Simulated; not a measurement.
**Geometry relaxation of C2H3BrF2**

- system: C2H3BrF2, SMILES FC(F)CBr
- method: PBE/3-21G, RKS

Figures and captions count atoms from 1; the log counts them from 0 in places.

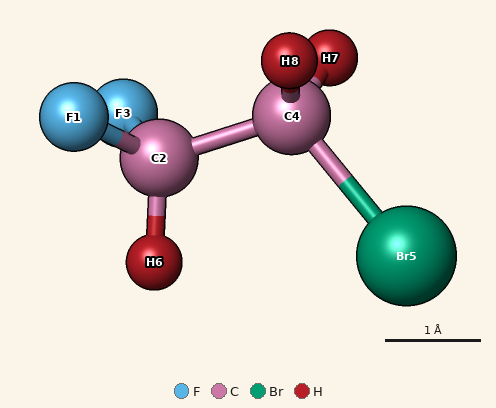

*The structure as given in the input (ball-and-stick view, seen at a tilt; atoms are numbered from 1 in the order of the input).*

The input:
```yaml
crystal:
  periodic: [false, false, false]
  atoms:
    - {symbol: F, position_ang: [1.013381, 0.318202, 1.488674]}
    - {symbol: C, position_ang: [-0.078300, 0.369500, 0.694100]}
    - {symbol: F, position_ang: [-0.485912, 1.656290, 0.631142]}
    - {symbol: C, position_ang: [0.216600, -0.178100, -0.676000]}
    - {symbol: Br, position_ang: [-0.883200, -1.697100, -1.123500]}
    - {symbol: H, position_ang: [-0.874086, -0.214206, 1.174643]}
    - {symbol: H, position_ang: [0.032200, 0.591500, -1.423000]}
    - {symbol: H, position_ang: [1.255100, -0.499900, -0.723500]}
basis:
  gaussian:
    orbitals: 3-21G.json
relax: {}
hamiltonian:
  xc: {name: PBE}
```

Run on 1 thread of Arm Neoverse V2, 128 GiB of memory available, shared host.

Run as:
```bash
dft run job.yaml --threads 1 --pin off --max-ram 2610MiB --events-out events.jsonl --progress --plain --runs-dir runs
```

Output:
```
The last accepted step is kept in runs//last_step.txt (removed where the run ends without a failure and the disk answers)
Functional definition: PBE
  name "PBE"
  parameter kappa = 0.804
  parameter beta = 0.06672455060314922
  exchange = pbe_x(kappa = kappa, mu = beta*pi^2/3)
  correlation = pbe_c(beta = beta)
845 factors; their error is unknown
mean field evaluation 1: about -77203.5867 eV, gradient 3.5e1 eV
mean field evaluation 2: about -77201.1499 eV, gradient 4.5e1 eV
mean field evaluation 4: about -77205.9817 eV, gradient 1.7e0 eV
mean field evaluation 8: about -77205.9910 eV, gradient 1.8e-2 eV
mean field evaluation 16: about -77205.9201 eV, gradient 3.9e-5 eV
mean field -77205.92006779 eV, -2837.2652304392 hartree, gradient 3.9e-5 eV, S^2 0.000000; 0 other end points of the search recorded, 0 dependent functions left out
the calculation of the forces begins
reference -77205.92008626 eV, -2837.2652311179 hartree; 34, 34 occupied and 31, 31 virtual orbitals, 845 factors
relax step   1: F+E_penalty+E_count = -77205.92006779 eV  Δ(F+E_penalty+E_count) = +0.000e0 eV  max|allowed force component| = 2.264e0 eV/Å  Δτ_max = 0.0000 Å  (24 SCF iters, accepted)
these checks for a lower state are left out or cut short: starts, cluster_reference, orbital_swaps, neighbouring_geometries, increment
845 factors; their error is unknown
mean field -77206.08413367 eV, -2837.2712597491 hartree, gradient 2.5e-5 eV, S^2 0.000000; 0 other end points of the search recorded, 0 dependent functions left out
[... from here on the field's lines of each further geometry are left out, up to the last ...]
relax step   2: F+E_penalty+E_count = -77206.08413367 eV  Δ(F+E_penalty+E_count) = -1.641e-1 eV  max|allowed force component| = 8.274e-1 eV/Å  Δτ_max = 0.0549 Å  (27 SCF iters, accepted)
relax step   3: F+E_penalty+E_count = -77206.10999806 eV  Δ(F+E_penalty+E_count) = -2.586e-2 eV  max|allowed force component| = 8.609e-2 eV/Å  Δτ_max = 0.0179 Å  (29 SCF iters, accepted)
relax step   4: F+E_penalty+E_count = -77206.11070972 eV  Δ(F+E_penalty+E_count) = -7.117e-4 eV  max|allowed force component| = 3.124e-2 eV/Å  Δτ_max = 0.0063 Å  (31 SCF iters, accepted)
relax step   5: F+E_penalty+E_count = -77206.11080466 eV  Δ(F+E_penalty+E_count) = -9.493e-5 eV  max|allowed force component| = 9.760e-3 eV/Å  Δτ_max = 0.0025 Å  (21 SCF iters, accepted)
relax step   6: F+E_penalty+E_count = -77206.11105815 eV  Δ(F+E_penalty+E_count) = -2.535e-4 eV  max|allowed force component| = 1.599e-2 eV/Å  Δτ_max = 0.0183 Å  (29 SCF iters, accepted)
relax step   7: F+E_penalty+E_count = -77206.11119687 eV  Δ(F+E_penalty+E_count) = -1.387e-4 eV  max|allowed force component| = 7.825e-3 eV/Å  Δτ_max = 0.0040 Å  (30 SCF iters, accepted)
relax step   8: F+E_penalty+E_count = -77206.11138607 eV  Δ(F+E_penalty+E_count) = -1.892e-4 eV  max|allowed force component| = 7.606e-3 eV/Å  Δτ_max = 0.0048 Å  (31 SCF iters, accepted)
relax step   9: F+E_penalty+E_count = -77206.11166429 eV  Δ(F+E_penalty+E_count) = -2.782e-4 eV  max|allowed force component| = 9.640e-3 eV/Å  Δτ_max = 0.0058 Å  (29 SCF iters, accepted)
relax step  10: F+E_penalty+E_count = -77206.11423455 eV  Δ(F+E_penalty+E_count) = -2.570e-3 eV  max|allowed force component| = 2.421e-2 eV/Å  Δτ_max = 0.0335 Å  (27 SCF iters, accepted)
relax step  11: F+E_penalty+E_count = -77206.12195900 eV  Δ(F+E_penalty+E_count) = -7.724e-3 eV  max|allowed force component| = 6.877e-2 eV/Å  Δτ_max = 0.0558 Å  (27 SCF iters, accepted)
relax step  12: F+E_penalty+E_count = -77206.12711447 eV  Δ(F+E_penalty+E_count) = -5.155e-3 eV  max|allowed force component| = 4.197e-2 eV/Å  Δτ_max = 0.0248 Å  (28 SCF iters, accepted)
relax step  13: F+E_penalty+E_count = -77206.13460024 eV  Δ(F+E_penalty+E_count) = -7.486e-3 eV  max|allowed force component| = 6.090e-2 eV/Å  Δτ_max = 0.0338 Å  (27 SCF iters, accepted)
relax step  14: F+E_penalty+E_count = -77206.14400194 eV  Δ(F+E_penalty+E_count) = -9.402e-3 eV  max|allowed force component| = 5.818e-2 eV/Å  Δτ_max = 0.0352 Å  (29 SCF iters, accepted)
relax step  15: F+E_penalty+E_count = -77206.15586311 eV  Δ(F+E_penalty+E_count) = -1.186e-2 eV  max|allowed force component| = 6.804e-2 eV/Å  Δτ_max = 0.0390 Å  (27 SCF iters, accepted)
relax step  16: F+E_penalty+E_count = -77206.20271778 eV  Δ(F+E_penalty+E_count) = -4.685e-2 eV  max|allowed force component| = 5.329e-1 eV/Å  Δτ_max = 0.1941 Å  (33 SCF iters, accepted)
relax step  17: F+E_penalty+E_count = -77206.21454053 eV  Δ(F+E_penalty+E_count) = -1.182e-2 eV  max|allowed force component| = 8.365e-1 eV/Å  Δτ_max = 0.1979 Å  (34 SCF iters, accepted)
relax step  18: F+E_penalty+E_count = -77206.26427758 eV  Δ(F+E_penalty+E_count) = -4.974e-2 eV  max|allowed force component| = 1.762e-1 eV/Å  Δτ_max = 0.0850 Å  (27 SCF iters, accepted)
relax step  19: F+E_penalty+E_count = -77206.27034059 eV  Δ(F+E_penalty+E_count) = -6.063e-3 eV  max|allowed force component| = 2.094e-1 eV/Å  Δτ_max = 0.0524 Å  (27 SCF iters, accepted)
relax step  20: F+E_penalty+E_count = -77206.27238503 eV  Δ(F+E_penalty+E_count) = -2.044e-3 eV  max|allowed force component| = 3.298e-2 eV/Å  Δτ_max = 0.0123 Å  (29 SCF iters, accepted)
the calculation of the forces begins
reference -77206.27249958 eV, -2837.2781820683 hartree; 34, 34 occupied and 31, 31 virtual orbitals, 845 factors
relax step  21: F+E_penalty+E_count = -77206.27248068 eV  Δ(F+E_penalty+E_count) = -9.565e-5 eV  max|allowed force component| = 9.980e-3 eV/Å  Δτ_max = 0.0049 Å  (30 SCF iters, accepted)
845 factors; their error is unknown
mean field evaluation 160: about -77204.0540 eV, gradient 3.4e1 eV
```

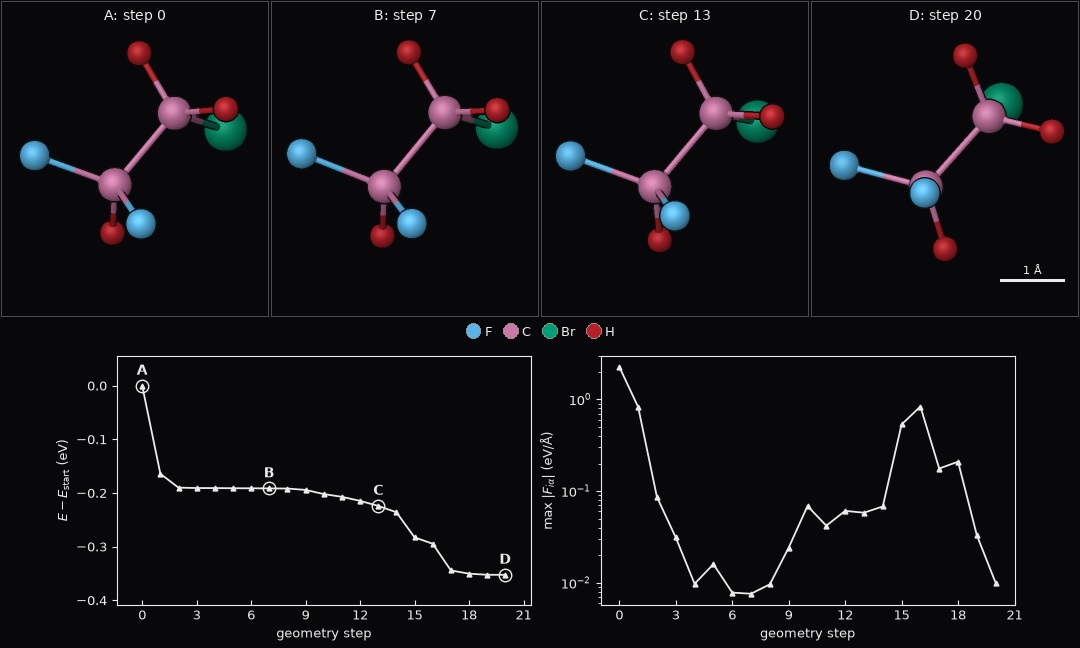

*Frames of the relaxation (ball-and-stick view, seen at a tilt) above the curves, on which the letters mark them (the first geometry is step 0 here and step 1 in the log).*

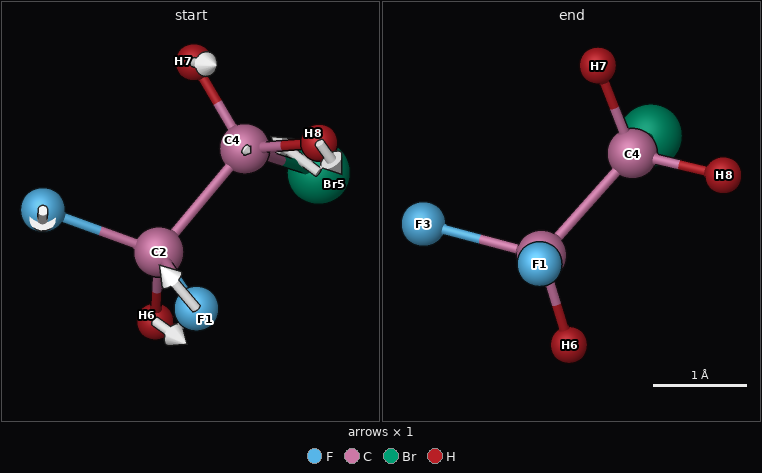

*Before (left) and after (right) the relaxation, at one scale (ball-and-stick view, seen at a tilt). The white arrows give the displacements, at true length.*

After 20 geometry steps the energy has fallen by 0.352 eV. The largest force component goes from 2.3 to 0.01 eV/Å. The largest moves after the best rigid fit, 0.69 Å, are those of F1 and Br5. Largest moves by element: Br 0.69 Å, F 0.69 Å, H 0.56 Å, C 0.10 Å. Distances before and after: F1–C2 1.351 → 1.410 Å, C4–Br5 1.928 → 1.986 Å, C2–F3 1.351 → 1.397 Å, C2–C4 1.505 → 1.516 Å. Among the angles that change: F1–C2–C4 111.3° → 106.1°. (Atoms are counted from 1 in the order of the input.)

```
mean field -77206.27248068 eV, -2837.2781813739 hartree, gradient 2.6e-5 eV, S^2 0.000000; 1 other end points of the search recorded, 0 dependent functions left out
the calculation of the forces begins
reference -77206.27249958 eV, -2837.2781820683 hartree; 34, 34 occupied and 31, 31 virtual orbitals, 845 factors
Total energy: -77206.27249958 eV, -2837.2781820683 hartree
Atom 0 at     1.094357     0.937054     1.219975 Å, force    -0.008175    -0.002406    -0.000696 eV/Å
Atom 1 at    -0.081688     0.339034     0.721424 Å, force     0.009980    -0.000163    -0.000202 eV/Å
Atom 2 at    -1.062461     1.323740     0.579357 Å, force    -0.004461     0.004270    -0.000069 eV/Å
Atom 3 at     0.281484    -0.239042    -0.632531 Å, force     0.004474     0.001814    -0.004017 eV/Å
Atom 4 at    -1.266016    -1.195012    -1.428812 Å, force    -0.006088    -0.004637     0.000945 eV/Å
Atom 5 at    -0.432388    -0.434389     1.425310 Å, force     0.000636     0.000688     0.001419 eV/Å
Atom 6 at     0.561491     0.574546    -1.314059 Å, force     0.004243     0.001172     0.005763 eV/Å
Atom 7 at     1.101003    -0.959744    -0.528106 Å, force    -0.000608    -0.000740    -0.003143 eV/Å
Dipole moment:     0.218909    -0.183323     0.020944 e Å
```

Trajectory as extended XYZ (Å, eV, eV/Å), 13 of the 21 frames kept, from step=1 to step=21:
```
8
Properties=species:S:1:pos:R:3:forces:R:3 step=1 energy=-77205.92007
F     1.0134    0.3182    1.4887    2.0854  -0.1907   1.1682
C    -0.0783    0.3695    0.6941   -1.4225  -1.4373   0.2386
F    -0.4859    1.6563    0.6311   -0.6675   2.2640  -0.4065
C     0.2166   -0.1781   -0.6760    0.6102   0.3369  -0.5412
Br   -0.8832   -1.6971   -1.1235   -0.6514  -0.9236  -0.3020
H    -0.8741   -0.2142    1.1746   -0.2817  -0.2824   0.0514
H     0.0322    0.5915   -1.4230   -0.0263   0.2863  -0.2128
H     1.2551   -0.4999   -0.7235    0.3537  -0.0532   0.0043
8
Properties=species:S:1:pos:R:3:forces:R:3 step=3 energy=-77206.11000
F     1.0629    0.3130    1.5029    0.0533  -0.0263   0.0716
C    -0.0995    0.3625    0.7202    0.0005  -0.0542  -0.0861
F    -0.4951    1.7034    0.6118   -0.0575   0.0723   0.0082
C     0.2235   -0.1770   -0.6864    0.0611   0.0496  -0.0295
Br   -0.8997   -1.7416   -1.1641   -0.0510  -0.0714  -0.0222
H    -0.8996   -0.2194    1.2110    0.0363   0.0320  -0.0134
H     0.0307    0.6069   -1.4316   -0.0050  -0.0156   0.0450
H     1.2725   -0.5015   -0.7213   -0.0377   0.0135   0.0263
8
Properties=species:S:1:pos:R:3:forces:R:3 step=4 energy=-77206.11071
F     1.0641    0.3118    1.5066   -0.0016  -0.0010  -0.0142
C    -0.0971    0.3637    0.7179   -0.0288  -0.0289   0.0051
F    -0.4980    1.7059    0.6132    0.0067  -0.0085  -0.0094
C     0.2239   -0.1776   -0.6880    0.0208   0.0312   0.0124
Br   -0.9027   -1.7466   -1.1666    0.0109   0.0182   0.0094
H    -0.8962   -0.2175    1.2081    0.0057   0.0086   0.0037
H     0.0296    0.6078   -1.4298   -0.0031  -0.0133  -0.0014
H     1.2722   -0.5013   -0.7190   -0.0106  -0.0066  -0.0056
8
Properties=species:S:1:pos:R:3:forces:R:3 step=6 energy=-77206.11106
F     1.0688    0.3279    1.5011    0.0008   0.0028  -0.0029
C    -0.0970    0.3622    0.7184   -0.0114   0.0104  -0.0114
F    -0.5151    1.6991    0.6102   -0.0009  -0.0160   0.0015
C     0.2265   -0.1781   -0.6868    0.0091   0.0064   0.0110
Br   -0.9148   -1.7337   -1.1719   -0.0031   0.0048  -0.0042
H    -0.8869   -0.2266    1.2142    0.0099   0.0005   0.0029
H     0.0436    0.6100   -1.4284    0.0029  -0.0049   0.0015
H     1.2707   -0.5146   -0.7143   -0.0074  -0.0040   0.0015
8
Properties=species:S:1:pos:R:3:forces:R:3 step=8 energy=-77206.11139
F     1.0710    0.3356    1.4982    0.0057   0.0076  -0.0018
C    -0.0970    0.3622    0.7183   -0.0058   0.0045  -0.0045
F    -0.5232    1.6960    0.6095   -0.0074  -0.0068   0.0007
C     0.2271   -0.1785   -0.6861    0.0069  -0.0043   0.0054
Br   -0.9203   -1.7282   -1.1757   -0.0070   0.0060  -0.0042
H    -0.8816   -0.2307    1.2174    0.0046  -0.0034   0.0025
H     0.0504    0.6106   -1.4280    0.0051   0.0014   0.0002
H     1.2693   -0.5209   -0.7110   -0.0021  -0.0050   0.0017
8
Properties=species:S:1:pos:R:3:forces:R:3 step=9 energy=-77206.11166
F     1.0725    0.3410    1.4965    0.0062   0.0096  -0.0030
C    -0.0969    0.3621    0.7184   -0.0055   0.0038  -0.0035
F    -0.5286    1.6940    0.6089   -0.0094  -0.0072   0.0005
C     0.2276   -0.1789   -0.6858    0.0083  -0.0061   0.0057
Br   -0.9243   -1.7245   -1.1781   -0.0084   0.0078  -0.0048
H    -0.8782   -0.2335    1.2193    0.0050  -0.0039   0.0026
H     0.0550    0.6111   -1.4276    0.0063   0.0019   0.0005
H     1.2686   -0.5251   -0.7091   -0.0025  -0.0060   0.0019
8
Properties=species:S:1:pos:R:3:forces:R:3 step=11 energy=-77206.12196
F     1.0912    0.4216    1.4677    0.0688   0.0352   0.0203
C    -0.0949    0.3596    0.7190   -0.0038  -0.0184  -0.0213
F    -0.6080    1.6587    0.6007   -0.0619   0.0413  -0.0109
C     0.2354   -0.1860   -0.6798    0.0080  -0.0213   0.0225
Br   -0.9811   -1.6649   -1.2123   -0.0454   0.0027  -0.0219
H    -0.8259   -0.2730    1.2471   -0.0096  -0.0425   0.0201
H     0.1235    0.6167   -1.4184    0.0228   0.0379  -0.0194
H     1.2556   -0.5864   -0.6815    0.0213  -0.0349   0.0105
8
Properties=species:S:1:pos:R:3:forces:R:3 step=13 energy=-77206.13460
F     1.1011    0.4736    1.4507    0.0556   0.0556  -0.0093
C    -0.0927    0.3574    0.7193   -0.0232  -0.0183  -0.0328
F    -0.6597    1.6332    0.5938   -0.0609   0.0194   0.0021
C     0.2411   -0.1899   -0.6774    0.0288  -0.0174   0.0586
Br   -1.0185   -1.6250   -1.2306   -0.0447   0.0235  -0.0350
H    -0.7909   -0.2989    1.2637    0.0108  -0.0365   0.0181
H     0.1685    0.6215   -1.4125    0.0329   0.0144  -0.0050
H     1.2469   -0.6258   -0.6644    0.0007  -0.0407   0.0031
8
Properties=species:S:1:pos:R:3:forces:R:3 step=14 energy=-77206.14400
F     1.1075    0.5059    1.4384    0.0257   0.0582  -0.0347
C    -0.0919    0.3573    0.7200   -0.0402  -0.0137  -0.0242
F    -0.6899    1.6199    0.5925   -0.0422  -0.0443   0.0000
C     0.2430   -0.1928   -0.6749    0.0496  -0.0107   0.0575
Br   -1.0385   -1.6030   -1.2464   -0.0378   0.0563  -0.0206
H    -0.7695   -0.3131    1.2750    0.0309  -0.0130   0.0103
H     0.1955    0.6229   -1.4084    0.0359  -0.0037   0.0059
H     1.2396   -0.6508   -0.6536   -0.0219  -0.0292   0.0058
8
Properties=species:S:1:pos:R:3:forces:R:3 step=16 energy=-77206.20272
F     1.1372    0.7157    1.3502   -0.5204  -0.0790  -0.2939
C    -0.0869    0.3489    0.7200   -0.0899   0.1846   0.2256
F    -0.8864    1.5088    0.5758    0.3102  -0.5329   0.0886
C     0.2627   -0.2105   -0.6560    0.2011   0.0409  -0.1169
Br   -1.1743   -1.4337   -1.3314    0.1663   0.2405   0.0706
H    -0.6248   -0.4037    1.3438    0.2385   0.3254  -0.1382
H     0.3752    0.6243   -1.3768   -0.0135  -0.2890   0.2063
H     1.1931   -0.8037   -0.5831   -0.2923   0.1095  -0.0422
8
Properties=species:S:1:pos:R:3:forces:R:3 step=18 energy=-77206.26428
F     1.1108    0.8967    1.1929    0.1053   0.1294   0.1762
C    -0.0897    0.3347    0.7186    0.0011   0.0461  -0.0739
F    -1.0406    1.3465    0.5805   -0.0650   0.0221   0.0237
C     0.2697   -0.2391   -0.6315   -0.0249   0.0080   0.0279
Br   -1.2438   -1.2266   -1.4372   -0.0711  -0.0269  -0.0301
H    -0.4509   -0.4249    1.4255   -0.0584  -0.0834   0.0796
H     0.5344    0.5921   -1.2944    0.0469  -0.0122  -0.1168
H     1.1060   -0.9333   -0.5118    0.0660  -0.0832  -0.0866
8
Properties=species:S:1:pos:R:3:forces:R:3 step=19 energy=-77206.27034
F     1.0946    0.9348    1.2250   -0.0142  -0.0289  -0.0546
C    -0.0836    0.3419    0.7233    0.0501  -0.0320  -0.0803
F    -1.0604    1.3325    0.5921    0.0181  -0.0409  -0.0675
C     0.2802   -0.2423   -0.6393   -0.0491   0.1105   0.2094
Br   -1.2631   -1.2054   -1.4372    0.0160   0.0205   0.0296
H    -0.4358   -0.4286    1.4295    0.0005  -0.0352  -0.0328
H     0.5601    0.5714   -1.3203   -0.0034   0.0110  -0.0052
H     1.1039   -0.9581   -0.5306   -0.0180  -0.0048   0.0013
8
Properties=species:S:1:pos:R:3:forces:R:3 step=21 energy=-77206.27248
F     1.0944    0.9371    1.2200   -0.0082  -0.0024  -0.0007
C    -0.0817    0.3390    0.7214    0.0100  -0.0002  -0.0002
F    -1.0625    1.3237    0.5794   -0.0045   0.0043  -0.0001
C     0.2815   -0.2390   -0.6325    0.0045   0.0018  -0.0040
Br   -1.2660   -1.1950   -1.4288   -0.0061  -0.0046   0.0009
H    -0.4324   -0.4344    1.4253    0.0006   0.0007   0.0014
H     0.5615    0.5745   -1.3141    0.0042   0.0012   0.0058
H     1.1010   -0.9597   -0.5281   -0.0006  -0.0007  -0.0031
```

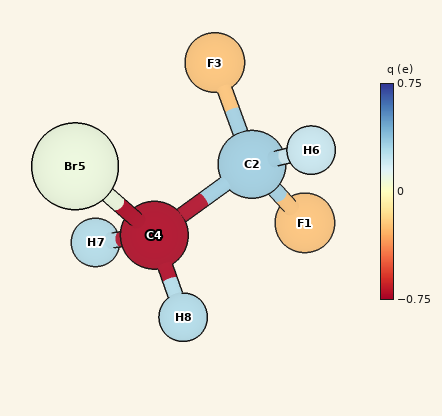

*Mulliken charges, as the colour of each atom (ball-and-stick view, seen at a tilt; atoms are numbered from 1 in the order of the input).*

By element: F −0.25 to −0.24, C −0.72 to +0.34, Br +0.08 and H +0.22 to +0.29 e.

Results in brief:

- outcome: converged
- total energy: −2837.278182 hartree
- basis functions: 65
- largest force: 0.010 eV/Å
- SCF solution under orbital rotations: stable
- dipole moment: 1.38 D
- wall time: 49 s
- peak memory: 0.13 GiB
